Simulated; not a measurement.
# Random alloy of the polar orthorhombic (Pca2_1) HfO2 with Si on Hf sites line, x = 0.125 (96 atoms): from LDA to hybrid functionals

What does exact exchange change in random alloy of the polar orthorhombic (Pca2_1) HfO2 with Si on Hf sites line, x = 0.125 (96 atoms)?

Program: an electronic-structure code. Level of theory: Kohn-Sham DFT, PBE, PAW (set soft_2), plane waves. Results are calculated unless marked as measured.

### Step 1. The starting structure

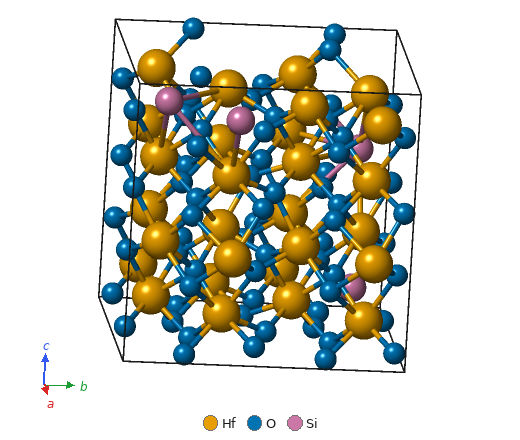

The starting structure, seen slightly off an axis (hafnium orange, oxygen blue, silicon pink). Bonds to atoms that aren't drawn are left out. Some periodic images of atoms are drawn too.

The cell holds 96 atoms: 28 Hf, 64 O and 4 Si. Its edges and angles: a = 10.448 Å, b = 10.012 Å, c = 10.071 Å, α = 90.0°, β = 90.0°, γ = 90.0°. It derives from HfO2 (polar orthorhombic (Pca2_1) HfO2 with Si on Hf sites) and SiO2, repeated 2×2×2. Polar orthorhombic (Pca2_1) HfO2 with Si on Hf sites: 96 atoms, 4 of 32 Hf sites given to Si at random, cell and internal coordinates interpolated linearly between the end members (Vegard's rule); not relaxed, displaced by a Gaussian of 0.02 Å. Lattice constants are starting values near those of PBE.

Limits known from the start: The host structure and its lattice constant were typed by rule, without a check against the phase diagram. Only the Γ point is sampled, in a cell whose shortest periodic width is 10 Å. No spin–orbit coupling is included, so levels derived from the heavy atoms are approximate.

### Step 2. Plane-wave single point

The first run fixes the reference, at a cutoff of 420 eV.

input.yaml reads:

```yaml
crystal:
  lattice:
    - [10.44778, 0.0, 0.0]
    - [0.0, 10.01162, 0.0]
    - [0.0, 0.0, 10.0711]
  atoms:
    - { symbol: Hf, position: [0.01861, 0.13128, 0.12895] }
    - { symbol: Hf, position: [0.48245, 0.36923, 0.37543] }
    - { symbol: Hf, position: [0.26884, 0.36598, 0.13063] }
    - { symbol: Hf, position: [0.23402, 0.13542, 0.37591] }
    - { symbol: O, position: [0.17938, 0.03023, 0.05525] }
    - { symbol: O, position: [0.31789, 0.46866, 0.30126] }
    - { symbol: O, position: [0.43008, 0.47016, 0.05081] }
    - { symbol: O, position: [0.07219, 0.0328, 0.304] }
    - { symbol: O, position: [0.36522, 0.23063, 0.00426] }
    - { symbol: O, position: [0.13471, 0.26746, 0.25555] }
    - { symbol: O, position: [0.11218, 0.26721, 0.00314] }
    - { symbol: O, position: [0.38488, 0.23066, 0.25447] }
    - { symbol: Hf, position: [0.01336, 0.13297, 0.6333] }
    - { symbol: Hf, position: [0.48592, 0.36712, 0.87824] }
    - { symbol: Hf, position: [0.26407, 0.37088, 0.6301] }
    - { symbol: Hf, position: [0.23328, 0.13288, 0.88417] }
    - { symbol: O, position: [0.18023, 0.03223, 0.5536] }
    - { symbol: O, position: [0.31933, 0.46672, 0.80231] }
    - { symbol: O, position: [0.4296, 0.47017, 0.55467] }
    - { symbol: O, position: [0.07178, 0.03157, 0.80476] }
    - { symbol: O, position: [0.36206, 0.2345, 0.50552] }
    - { symbol: O, position: [0.13593, 0.26898, 0.75435] }
    - { symbol: O, position: [0.11567, 0.27104, 0.50884] }
    - { symbol: O, position: [0.38383, 0.22912, 0.7535] }
    - { symbol: Hf, position: [0.01581, 0.63425, 0.13063] }
    - { symbol: Hf, position: [0.48063, 0.86689, 0.38164] }
    - { symbol: Si, position: [0.26594, 0.86902, 0.12956] }
    - { symbol: Hf, position: [0.23412, 0.63287, 0.38081] }
    - { symbol: O, position: [0.18038, 0.53124, 0.05167] }
    - { symbol: O, position: [0.32072, 0.96924, 0.30524] }
    - { symbol: O, position: [0.4323, 0.96937, 0.05225] }
    - { symbol: O, position: [0.06878, 0.53185, 0.30315] }
    - { symbol: O, position: [0.36284, 0.73209, 0.00327] }
    - { symbol: O, position: [0.13784, 0.76711, 0.25693] }
    - { symbol: O, position: [0.11427, 0.76919, 0.00233] }
    - { symbol: O, position: [0.38682, 0.73348, 0.25261] }
    - { symbol: Hf, position: [0.01499, 0.63257, 0.62727] }
    - { symbol: Hf, position: [0.4851, 0.86919, 0.87829] }
    - { symbol: Si, position: [0.26617, 0.86488, 0.62992] }
    - { symbol: Hf, position: [0.23141, 0.63474, 0.88081] }
    - { symbol: O, position: [0.17995, 0.52945, 0.55553] }
    - { symbol: O, position: [0.32377, 0.96529, 0.80545] }
    - { symbol: O, position: [0.43312, 0.96968, 0.55062] }
    - { symbol: O, position: [0.07165, 0.53064, 0.8018] }
    - { symbol: O, position: [0.36115, 0.7331, 0.50607] }
    - { symbol: O, position: [0.13531, 0.76904, 0.75223] }
    - { symbol: O, position: [0.11503, 0.76809, 0.50413] }
    - { symbol: O, position: [0.38631, 0.73374, 0.75599] }
    - { symbol: Hf, position: [0.51651, 0.13278, 0.13015] }
    - { symbol: Hf, position: [0.98568, 0.36796, 0.38136] }
    - { symbol: Hf, position: [0.76491, 0.36264, 0.13206] }
    - { symbol: Hf, position: [0.73869, 0.13338, 0.3798] }
    - { symbol: O, position: [0.67974, 0.03076, 0.05303] }
    - { symbol: O, position: [0.81785, 0.46797, 0.30102] }
    - { symbol: O, position: [0.93048, 0.46841, 0.05398] }
    - { symbol: O, position: [0.56967, 0.03297, 0.30342] }
    - { symbol: O, position: [0.86769, 0.22821, 0.00322] }
    - { symbol: O, position: [0.63823, 0.27305, 0.25401] }
    - { symbol: O, position: [0.61358, 0.26755, 0.00714] }
    - { symbol: O, position: [0.88595, 0.23336, 0.25386] }
    - { symbol: Hf, position: [0.51306, 0.13313, 0.631] }
    - { symbol: Si, position: [0.98698, 0.36728, 0.87877] }
    - { symbol: Hf, position: [0.76658, 0.36798, 0.63056] }
    - { symbol: Si, position: [0.73436, 0.13482, 0.88073] }
    - { symbol: O, position: [0.68365, 0.03322, 0.55431] }
    - { symbol: O, position: [0.81688, 0.4702, 0.80383] }
    - { symbol: O, position: [0.93155, 0.47109, 0.5522] }
    - { symbol: O, position: [0.57158, 0.02988, 0.80688] }
    - { symbol: O, position: [0.86095, 0.22848, 0.50122] }
    - { symbol: O, position: [0.6348, 0.26576, 0.75838] }
    - { symbol: O, position: [0.61287, 0.26532, 0.50671] }
    - { symbol: O, position: [0.88538, 0.22953, 0.75624] }
    - { symbol: Hf, position: [0.51669, 0.63163, 0.1328] }
    - { symbol: Hf, position: [0.98475, 0.87073, 0.381] }
    - { symbol: Hf, position: [0.76848, 0.86772, 0.12758] }
    - { symbol: Hf, position: [0.73919, 0.63141, 0.37961] }
    - { symbol: O, position: [0.67866, 0.53059, 0.05348] }
    - { symbol: O, position: [0.82039, 0.97032, 0.30656] }
    [... 12 atom lines left out ...]
    - { symbol: O, position: [0.9316, 0.97208, 0.55451] }
    - { symbol: O, position: [0.57169, 0.52925, 0.80128] }
    - { symbol: O, position: [0.86074, 0.73446, 0.504] }
    - { symbol: O, position: [0.63918, 0.76644, 0.75363] }
    - { symbol: O, position: [0.61368, 0.76984, 0.50462] }
    - { symbol: O, position: [0.8869, 0.73203, 0.75485] }
kpoints:
  mp_grid: { grid: [1, 1, 1] }
hamiltonian:
  xc: pbe
scf:
  occupations: { method: fixed }
output:
  forces: true
  stress: true
  populations: true
  dos:
    method: { smearing: { sigma: 0.08 } }
    de: 0.1
    projected: { site_lists: { Hf: [Hf], O: [O], Si: [Si] } }
  eigenvalues: true
  write_density: true
  write_potential: true
  volumetric_format: npy
```

Launch:

```bash
dft run input.yaml --threads 4 --pin off --max-ram 8192MiB --backend cpu --events-out ev --progress --plain --runs-dir out
```

Numbers of over 12 decimals in the logs are rounded to 6 here.

The log of the run:

```text
Engine: dft, x86_64-unknown-linux-gnu
Pseudopotentials: kind: paw
Pseudopotential: Hf, paw, valence charge 26, recommended cutoff 420 eV (normal), Hf.paw
Pseudopotential: O, paw, valence charge 6, recommended cutoff 420 eV (normal), O.paw
Pseudopotential: Si, paw, valence charge 4, recommended cutoff 420 eV (normal), Si.paw
[... 5 lines on functional and potentials left out ...]
Crystal: 96 atoms, lattice volume = 1053.429 Å³
Basis set: ecut = 420 eV, 20627 PW (Γ), exchange–correlation on 144×144×144 points (8 copies of the dense FFT grid, shifted against one another)
Bands: 677, of which v1, the nominal top of the filled ones, is band 564 counted from 1 (563 counted from 0)
Symmetry: 1 space group operations
Space group: P1 (ITA 1), of the structure as read, at distance tolerance 1.0e-4 Å
k-points: 1
[... 7 lines on functional and potentials left out ...]
Initial density: superposition of atomic densities (neutral atoms: chi_scale 0, normalization atom), corrected by the library's trained network
Initial wavefunctions: pseudopotential atomic-orbital guess
Functional: x = pbe(κ = 0.804, μ = 0.219515), c = pbe(β = 0.066725)
SCF iter   1: F=—  HF=-479200.563789 eV  |F-HF|=—  |Δ(HF+E_count)|=         —  Δρ=5.30e-3  dr2=5.43e-1  ethr=1.77e-3  ⟨swp⟩=5.0  Hψ=1868  notcnv=0  defer=110
preconditioner: auto → Resta (q_TF=auto, 2.760 Å⁻¹)  ε∞=5.5  [insulator: Δε(μ)=2.331 eV  Ē_g=17.680 eV  n_scr=372 (ndim 8)  ℏωp=37.5 eV  f_vac=0.038  ε∞_Penn≈5.5]
SCF iter   2: F=—  HF=-479200.476327 eV  |F-HF|=—  |Δ(HF+E_count)|=   8.75e-2  Δρ=2.77e-3  dr2=1.21e-1  ethr=4.81e-5  ⟨swp⟩=2.0  Hψ=973  notcnv=0  defer=111
SCF iter   3: F=—  HF=-479200.454080 eV  |F-HF|=—  |Δ(HF+E_count)|=   2.22e-2  Δρ=1.22e-3  dr2=2.61e-2  ethr=1.07e-5  ⟨swp⟩=3.0  Hψ=764  notcnv=0  defer=111
SCF iter   4: F=—  HF=-479200.448695 eV  |F-HF|=—  |Δ(HF+E_count)|=   5.38e-3  Δρ=4.06e-4  dr2=2.01e-3  ethr=2.31e-6  ⟨swp⟩=2.0  Hψ=1016  notcnv=0  defer=111
SCF iter   5: F=—  HF=-479200.448571 eV  |F-HF|=—  |Δ(HF+E_count)|=   1.24e-4  Δρ=3.10e-4  dr2=8.60e-4  ethr=1.78e-7  ⟨swp⟩=2.0  Hψ=1130  notcnv=0  defer=111
SCF iter   6: F=—  HF=-479200.448434 eV  |F-HF|=—  |Δ(HF+E_count)|=   1.36e-4  Δρ=6.37e-5  dr2=3.58e-5  ethr=7.63e-8  ⟨swp⟩=2.0  Hψ=1020  notcnv=0  defer=109
SCF iter   7: F=—  HF=-479200.449829 eV  |F-HF|=—  |Δ(HF+E_count)|=   1.39e-3  Δρ=3.25e-5  dr2=9.33e-6  ethr=3.18e-9  ⟨swp⟩=2.0  Hψ=1241  notcnv=0  defer=109
SCF iter   8: F=—  HF=-479200.449829 eV  |F-HF|=—  |Δ(HF+E_count)|=   5.46e-7  Δρ=1.33e-5  dr2=1.80e-6  ethr=8.27e-10  ⟨swp⟩=2.0  Hψ=1132  notcnv=0  defer=109
SCF iter   9: F=—  HF=-479200.449830 eV  |F-HF|=—  |Δ(HF+E_count)|=   3.87e-7  Δρ=5.56e-6  dr2=3.23e-7  ethr=1.60e-10  ⟨swp⟩=2.0  Hψ=1020  notcnv=0  defer=109
SCF iter  10: F=-479200.449830 eV  HF=-479200.449830 eV  |F-HF|=3.88e-8  |Δ(HF+E_count)|=   6.36e-8  Δρ=3.22e-6  dr2=9.73e-8  ethr=8.87e-12  ⟨swp⟩=18.0  Hψ=6037  notcnv=0
SCF 1 converged in 10 iterations: F = -479200.449830 eV  dr2 = 9.73e-8
  greatest PAW one-centre occupation: 0.999 electrons in one spin orbital (limit 2), on the Hf atom at site 50 (counted from 0), in its partial waves of l = 0
SCF converged after 10 iterations
Free energy (F): -479200.449830 eV
Harris-Foulkes:  -479200.449830 eV  (|F-HF|=3.88e-8)
Internal energy: -479200.449830 eV  (E = F + TS)
E sigma→0 (E₀):  -479200.449830 eV
Fermi energy:    14.140126 eV
--- Per-component energies (eV) ---
  E_band       = 456.472998
  E_kinetic    = 23221.878453
  E_local      = -180183.404743  (includes V_loc(G=0)·N_el)
  E_nonlocal   = -31640.602287
  E_hartree    = 82582.043478
  E_xc         = -13355.722209
  E_vxc        = -13685.375954  (∫ρ·V_xc dr)
  E_paw        = -206141.024000  (= ΣΔE_a)
  E_vpaw       = 37579.739758  (= ΣTr[D̂ρ^β])
  E_aug_tail   = 0.158327  (compensation charges beyond the density's cutoff)
  E_ewald      = -153683.776849
  E_smearing   = -0.000000  (= −TS)
  E_closure    = 0.000000  (closes the sum)
  Σ components = -479200.449830   (vs F -479200.449830, Δ=0.00e0)
--- Forces (eV/Å), atoms counted from 1 ---
  atom   1  Hf    -1.24324362     0.03428644     0.16276992
  atom   2  Hf     0.43525626    -1.01863550     1.49183734
  atom   3  Hf    -0.55566582     0.76237857    -1.02145843
  atom   4  Hf     0.58029100    -0.40416646     1.16326287
  atom   5  O      1.51005874    -2.52293315     1.51340575
  atom   6  O      0.08835827    -0.05949462     0.25988965
  atom   7  O     -0.12170759    -0.47169023     0.27507181
  atom   8  O     -0.46435363    -0.04620130    -0.05832554
  atom   9  O     -0.13168296     0.14991804     0.34648649
  atom  10  O      0.03924162     0.43683776    -0.42296572
  atom  11  O     -1.00516605     1.21130943    -1.25957267
  atom  12  O     -0.05800003     0.13786289    -0.11719897
  atom  13  Hf     0.84563075     0.03000757    -0.25586815
  atom  14  Hf    -0.39393039    -0.22118155    -0.13544872
[...]
atom  95  O     -0.24694700    -0.21314270     0.24963605
  atom  96  O      0.07499118     0.20226603     0.02415406
  max |Σ_I F_I| component: 1.45e-4 eV/Å
--- Stress (GPa, compression-positive) ---
        4.232942       0.191631       0.147643
        0.191631       3.508173       1.125556
        0.147643       1.125556       4.406383
  P = ⅓ Tr σ = 4.0492 GPa (40.492 kbar)
--- Band table (eV) ---
  k-point 0: bands = ["-46.4942", "-46.4868", "-46.4645", "-46.4481", [... 661 levels ...], "22.3190", "22.4331", "22.4583", "22.5321", "22.5603", "22.5672", "22.5977", "22.6267", "22.6732", "22.7110", "22.7619", "22.7771"]
--- Löwdin populations: 96 sites ---
  site symbol       q [e]
     0     Hf     24.5657
     1     Hf     24.5824
     2     Hf     24.5811
[...]
95      O      6.6705
  spilling = 0.002844 (of n_electrons = 1128.000000)
```

Wall time 31 s (4 threads of AMD EPYC 7B13 (Zen 3), shared host); peak memory 2.1 GiB; 1.9 min of CPU time.

The column dr2 measures how far the density is from self-consistency, as an energy; F and HF (Harris–Foulkes) agree once it is small.

The run gave:

```
free energy                                      : -479200.4498 eV
free energy per atom                             : -4991.6714 eV/atom
SCF cycles                                       : 10
pressure                                         : 4.049 GPa
r.m.s. force component                           : 0.8408 eV/Å
longest force                                    : 3.337 eV/Å
Fermi energy                                     : 14.14 eV
gap (highest filled to lowest empty level) : 2.114 eV
spilling of the projection                       : 0.002844
```

The r.m.s. force component of 0.84 eV/Å and the pressure of 4.0 GPa set the scale for the differences below.

(Continued in part 2 of 3.)

[Logs are printed without paths, hosts, clocks, repeated set-up lines and the standing remarks that a program may print on its own settings, such as how far it seeks lower states.]

[Hosts, paths, dates, database ids (printed as entryN), source tags and the programs' standing remarks are cut or masked in the printed files.]
